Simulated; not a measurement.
**Th$_{4}$H$_{7}$: single-point calculation**

System: Th$_{4}$H$_{7}$ (defect cell, 11 atoms in the cell).
Method: DFT PBE, scalar-relativistic, plane waves, PAW, no spin polarisation.

Figures and captions count atoms from 1; the log counts them from 0 in places.

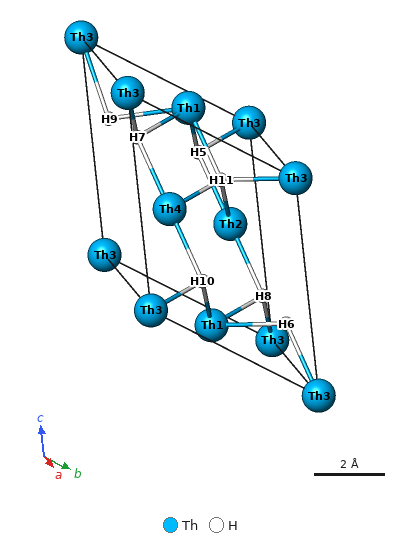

Fig. 1: The input geometry (ball-and-stick view of the cell of the calculation, seen slightly off an axis; atoms are numbered from 1 in the order of the input).

## Input file
```yaml
crystal:
  lattice:
    - [4.0656074621, 4.0656074621, 0.0]
    - [4.0656074621, -4.0656074621, 0.0]
    - [-4.0656074621, 0.0, -4.9157668018]
  atoms:
    - { symbol: Th, position: [0.5, 0.5, 0.0] }
    - { symbol: Th, position: [0.25, 0.75, 0.5] }
    - { symbol: Th, position: [0.0, 0.0, 0.0] }
    - { symbol: Th, position: [0.75, 0.25, 0.5] }
    - { symbol: H, position: [0.125, 0.625, 0.75] }
    - { symbol: H, position: [0.875, 0.875, 0.25] }
    - { symbol: H, position: [0.625, 0.125, 0.75] }
    - { symbol: H, position: [0.375, 0.875, 0.25] }
    - { symbol: H, position: [0.09375, 0.09375, 0.6875] }
    - { symbol: H, position: [0.875, 0.375, 0.25] }
    - { symbol: H, position: [0.625, 0.625, 0.75] }
basis:
  ecutwfc: 420
kpoints:
  mp_grid: { grid: [6, 6, 6] }
hamiltonian:
  xc: pbe
scf:
  occupations: { method: gaussian, width: 0.15 }
output:
  forces: true
  stress: true
  eigenvalues: true
  write_density: true
  write_potential: true
  elf: true
  volumetric_format: npy
```

Launch command:
```bash
dft run input.yaml --threads 4 --pin off --max-ram 10240MiB --backend cpu --events-out ev --progress --plain --runs-dir out
```

## The program's output
```
Engine: dft, aarch64-unknown-linux-gnu
Pseudopotentials: kind: paw
Pseudopotential: Th, paw, valence charge 12, recommended cutoff 420 eV (normal), Th.paw
Pseudopotential: H, paw, valence charge 1, recommended cutoff 420 eV (normal), H.paw
Functional definition: PBE
  parameter kappa = 0.804
  parameter beta = 0.06672455060314922
  exchange = pbe_x(kappa = kappa, mu = beta*pi^2/3)
  correlation = pbe_c(beta = beta)
Crystal: 11 atoms, lattice volume = 162.507 Å³
Basis set: ecut = 420 eV, 3177 PW (Γ), exchange–correlation on 80×80×90 points (8 copies of the dense FFT grid, shifted against one another)
Bands: 39, of which v1, the nominal top of the filled ones, is band 28 counted from 1 (27 counted from 0)
Symmetry: 4 space group operations
Space group: Fmm2 (ITA 42), of the structure as read, at distance tolerance 5.5e-5 Å
k-points: 46 of 216 (time reversal used)
Non-local potential: Th, projectors of the file, l = 0: 3, l = 1: 2, l = 2: 2, l = 3: 3
Non-local potential: H, projectors of the file, l = 0: 2, l = 1: 1
PAW form: soft (Blöchl's): semilocal exchange-correlation on the pseudo side does not see the compensation charge
PAW one-centre angular grid: Th, 590 points (default); XC on 64 Gauss nodes
PAW one-centre angular grid: H, 110 points (default); XC on 64 Gauss nodes
Initial density: superposition of atomic densities (neutral atoms: chi_scale 0, normalization atom), corrected by the library's trained network
Initial wavefunctions: pseudopotential atomic-orbital guess
Functional: x = pbe(κ = 0.804, μ = 0.2195149727645171), c = pbe(β = 0.06672455060314922)
SCF iter   1: F=—  HF=-53050.372413 eV  |F-HF|=—  |Δ(HF+E_count)|=         —  Δρ=5.32e-3  dr2=7.25e-2  ethr=1.77e-3  ⟨swp⟩=4.9  Hψ=7267  notcnv=0
preconditioner: auto → Kerker (q_TF=auto, 2.278 Å⁻¹)  [metal: Δε(μ)=0.013 eV  Ē_g=11.869 eV  σ=0.150 eV  W_gap=0.05  n_scr=34 (ndim 8)  ℏωp=20.0 eV  f_vac=0.000  D(μ)=4.48/eV (n_scr^D=34)]
SCF iter   2: F=—  HF=-53050.364734 eV  |F-HF|=—  |Δ(HF+E_count)|=   7.68e-3  Δρ=3.25e-3  dr2=2.85e-2  ethr=1.32e-4  ⟨swp⟩=1.2  Hψ=2173  notcnv=0
SCF iter   3: F=—  HF=-53050.361270 eV  |F-HF|=—  |Δ(HF+E_count)|=   3.46e-3  Δρ=4.54e-4  dr2=5.19e-4  ethr=5.18e-5  ⟨swp⟩=3.0  Hψ=2569  notcnv=0
SCF iter   4: F=—  HF=-53050.361224 eV  |F-HF|=—  |Δ(HF+E_count)|=   4.58e-5  Δρ=1.54e-4  dr2=6.62e-5  ethr=9.43e-7  ⟨swp⟩=3.0  Hψ=3036  notcnv=0
SCF iter   5: F=—  HF=-53050.361298 eV  |F-HF|=—  |Δ(HF+E_count)|=   7.42e-5  Δρ=3.52e-5  dr2=2.80e-6  ethr=1.20e-7  ⟨swp⟩=2.9  Hψ=2679  notcnv=0
SCF iter   6: F=-53050.361298 eV  HF=-53050.361298 eV  |F-HF|=2.94e-8  |Δ(HF+E_count)|=   4.18e-7  Δρ=6.69e-6  dr2=9.73e-8  ethr=1.82e-10  ⟨swp⟩=19.8  Hψ=16689  notcnv=0
SCF 1 converged in 6 iterations: F = -53050.361298 eV  dr2 = 9.73e-8
  greatest PAW one-centre occupation: 0.979 electrons in one spin orbital (limit 2), on the Th atom at site 0 (counted from 0), in its partial waves of l = 0
```

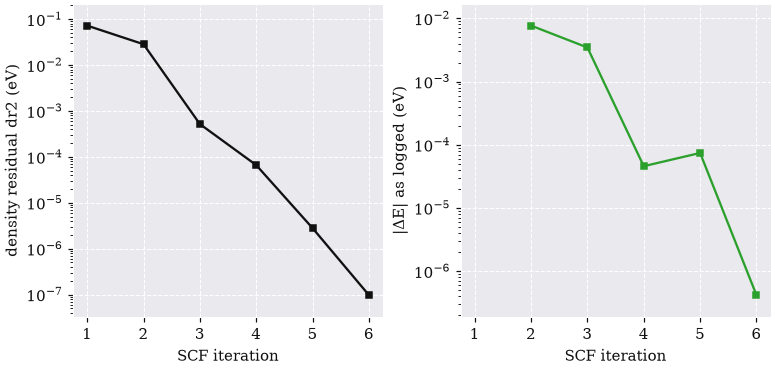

Fig. 2: Convergence of the self-consistent field: density residual dr2 and size of the energy change against the SCF iteration. The residual falls at every step.

```
SCF converged after 6 iterations
Free energy (F): -53050.361298 eV
Harris-Foulkes:  -53050.361298 eV  (|F-HF|=2.94e-8)
Internal energy: -53050.307278 eV  (E = F + TS)
E sigma→0 (E₀):  -53050.334288 eV
Entropy (-TS):   -0.054019 eV (-4.911 meV/atom)
Fermi energy:    12.826524 eV
--- Per-component energies (eV) ---
  E_band       = -121.303387
  E_kinetic    = 994.536381
  E_local      = -1537.113536  (includes V_loc(G=0)·N_el)
  E_nonlocal   = 639.562842
  E_hartree    = 380.849871
  E_xc         = -1619.254578
  E_vxc        = -792.602264  (∫ρ·V_xc dr)
  E_paw        = -48195.418749  (= ΣΔE_a)
  E_vpaw       = -187.384022  (= ΣTr[D̂ρ^β])
  E_aug_tail   = -0.008374  (compensation charges beyond the density's cutoff)
  E_ewald      = -3713.461135
  E_smearing   = -0.054019  (= −TS)
  E_closure    = -0.000000  (closes the sum)
  Σ components = -53050.361298   (vs F -53050.361298, Δ=0.00e0)
--- Forces (eV/Å), atoms counted from 1 ---
  atom   1  Th    -0.44984026     0.00000000     0.25662936
  atom   2  Th     0.00000000     0.63165551     0.16224077
  atom   3  Th     0.44984026     0.00000000     0.25662936
  atom   4  Th     0.00000000    -0.63165551     0.16224077
  atom   5  H      0.00000000     0.00000000    -0.01467660
  atom   6  H      0.00000000     0.00000000     0.07988121
  atom   7  H      0.00000000     0.00000000    -0.01467660
  atom   8  H     -0.00000000     0.00000000    -0.00534017
  atom   9  H      0.00000000     0.00000000    -0.94951225
  atom  10  H      0.00000000     0.00000000    -0.00534017
  atom  11  H      0.00000000     0.00000000     0.07194906
  max |Σ_I F_I| component: 2.47e-5 eV/Å
--- Stress (GPa, compression-positive) ---
       -1.280490       0.000000       0.000000
        0.000000       0.644973       0.000000
        0.000000       0.000000      -0.122937
  P = ⅓ Tr σ = -0.2528 GPa (-2.528 kbar)
--- Band table (eV; the first three rows and the last of 46) ---
  k-point 0: bands = ["-27.1211", "-27.0465", "-26.9316", "-26.9267", "-5.6877", "-5.4059", "-5.3184", "-5.2929", "-5.1939", "-5.1076", "-5.0981", "-4.9853", "-4.9028", "-4.4120", "-4.4108", "-4.3704", "4.9240", "6.3165", "8.3742", "8.3786", "8.5043", "8.9264", "9.8068", "10.1735", "11.8626", "11.8833", "12.9531", "12.9723", "13.0223", "13.4553", "13.4830", "13.9622", "13.9718", "13.9820", "14.1894", "14.2871", "14.2989", "14.3112", "14.3904"]
  k-point 1: bands = ["-27.1126", "-27.0467", "-26.9350", "-26.9318", "-5.6701", "-5.6506", "-5.5072", "-5.0662", "-5.0577", "-5.0291", "-4.9652", "-4.9364", "-4.8848", "-4.4945", "-4.4596", "-4.4569", "5.2304", "6.4324", "7.7378", "8.2705", "8.7910", "8.9765", "9.2706", "10.7035", "11.1379", "11.1607", "12.9546", "13.0041", "13.0137", "13.9648", "14.0161", "14.1233", "14.1298", "14.1938", "14.1989", "14.2185", "14.2236", "14.2323", "14.3610"]
  k-point 2: bands = ["-27.0928", "-27.0472", "-26.9547", "-26.9323", "-5.8785", "-5.7495", "-5.4265", "-4.9657", "-4.9553", "-4.9031", "-4.8489", "-4.7962", "-4.7694", "-4.6988", "-4.5872", "-4.5770", "6.0427", "6.7582", "7.2495", "7.8140", "8.1825", "8.6377", "9.3830", "10.2875", "10.3129", "11.5932", "12.8849", "13.1809", "13.1826", "13.9256", "13.9332", "13.9899", "14.0765", "14.1651", "14.2643", "14.3562", "14.4210", "14.4611", "14.4735"]
  k-point 45: bands = ["-27.0650", "-27.0625", "-26.9501", "-26.9492", "-5.9006", "-5.8237", "-5.3752", "-5.3016", "-5.0418", "-4.9285", "-4.8078", "-4.7176", "-4.7070", "-4.6540", "-4.4549", "-4.4445", "6.0959", "6.6396", "7.1953", "7.5755", "8.3778", "8.9716", "9.5461", "11.9007", "11.9127", "12.3748", "12.5178", "12.7505", "13.4392", "13.5038", "13.5729", "13.5978", "13.6006", "13.6555", "13.9494", "14.0149", "14.2143", "14.2637", "14.3140"]
```

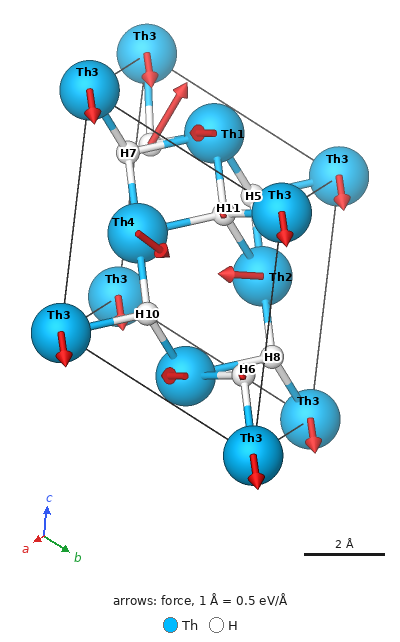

Fig. 3: Forces on the atoms as red arrows (ball-and-stick view of the cell of the calculation, seen slightly off an axis; atoms are numbered from 1 in the order of the input); the smallest are left out. The largest act on H9 (0.95 eV/Å); Th2, Th4 (0.65 eV/Å); Th1, Th3 (0.52 eV/Å). The geometry is not a stationary point of this energy.

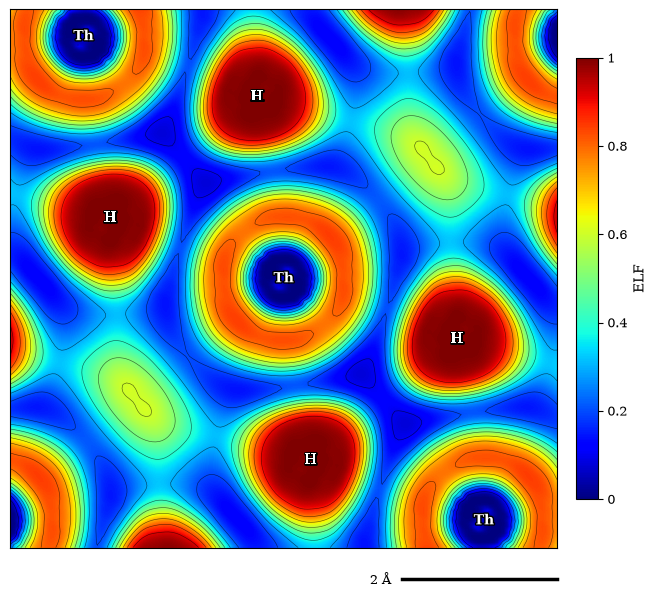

Fig. 4: Electron localisation function on the (11̄0) plane of the calculation cell. The plane passes through Th and H nuclei. Th–H (2.38 Å): the ELF climbs to about 1 towards the hydrogen, as it does in any bond to H. The strong features right at Th lie inside the PAW spheres (semicore, d or f shells) and say nothing about bonding. Core electrons are frozen (PAW), so the fields are smoothed inside the atomic spheres.

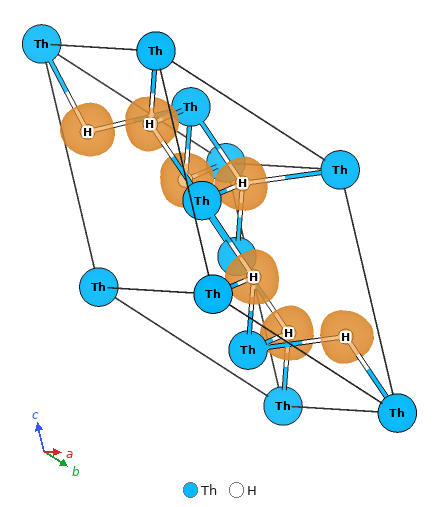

Fig. 5: Isosurface of the ELF at 0.85 (orange), seen at an oblique angle. Core shells and regions of very low density are left out. Sticks mark near contacts. The outline is the calculation cell. Along the contacts the grid gives the following. Th–H (2.23 Å): the ELF climbs to about 1 towards the hydrogen. Th–H (2.38 Å): the ELF climbs to about 1 towards the hydrogen.

## Key numbers

```tsv
quantity	value
outcome	converged
electrons treated	55
free energy	−53050.3613 eV
Fermi energy	12.827 eV
gap on the k-point mesh	none (metallic)
pressure	−0.25 GPa
largest force (length of the vector)	0.950 eV/Å
hardware	4 threads of Arm Neoverse V1, 24 GiB of memory available, shared host
wall time	9.6 s (CPU time 37 s)
peak memory	0.59 GiB
```

Spin–orbit coupling is left out, which matters for Th.
